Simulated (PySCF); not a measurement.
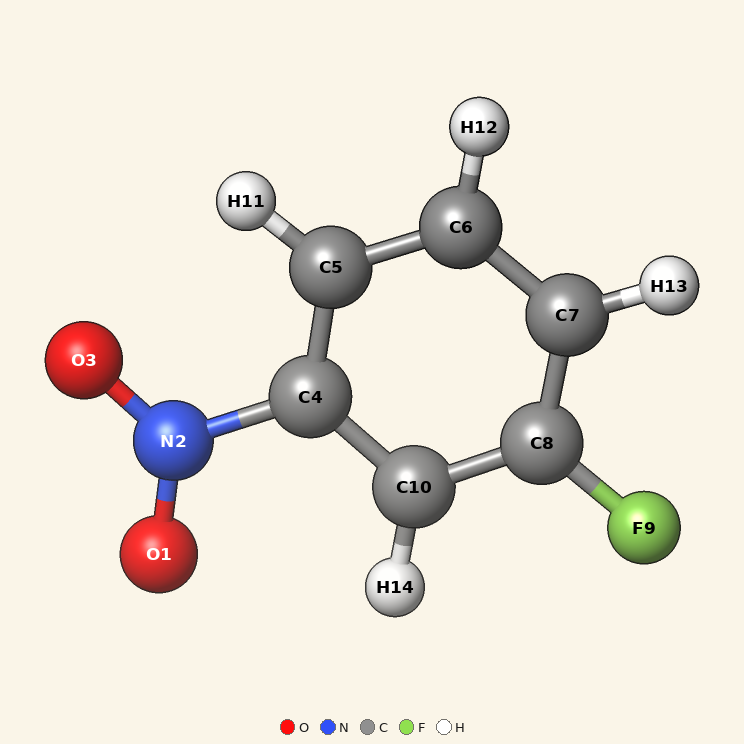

Computed geometry: PBE0-D3(BJ)/def2-TZVP optimisation. No frequency run is at hand to confirm it as a minimum. Method: GIAO ωB97X-D/pcSseg-2 NMR shielding, non-relativistic, gas phase (PySCF 2.14.0), and the same with a continuum solvent (IEF-PCM, Bondi radii x 1.2, gas-phase geometry).

How do dipole (D), HOMO–LUMO gap (eV), σ(O3) (ppm), σ(O1) (ppm), σ(F9) (ppm) change in chloroform (ε = 4.7)?

| medium | dipole (D) | HOMO–LUMO gap (eV) | σ(O3) (ppm) | σ(O1) (ppm) | σ(F9) (ppm) |
| --- | --- | --- | --- | --- | --- |
| gas phase | 4.02 | 8.82 | −299.7 | −298.0 | 293.8 |
| chloroform | 4.83 | 8.61 | −282.1 | −280.7 | 298.8 |

Time and hardware: of two timed runs behind this (wB97X-D/pcSseg-2 NMR shielding; inputs of 14 atoms), the shorter took 2 min of wall time and the longer 2.3 min, on 2 threads of Intel Xeon at 2.7 GHz. The hosts were shared with other jobs.
